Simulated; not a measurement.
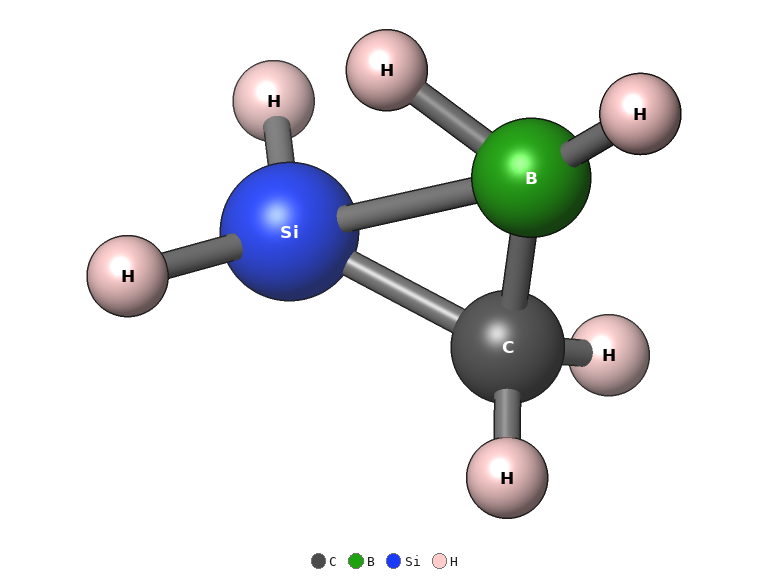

State: charge +1, singlet. The computed structure is the end point of a PBE0-D4/def2-TZVP optimisation. No frequency run is at hand to confirm it as a minimum. Level of theory: RKS r2SCAN-D4/def2-TZVPP.

### Estimate the dispersion correction.

−2.6 kJ/mol.

Cost: the r2SCAN-D4/def2-TZVPP run behind this (9 atoms in its input) took 3.5 s of wall time on 2 threads of Arm Neoverse V2. The host was shared, and the program was a development build.
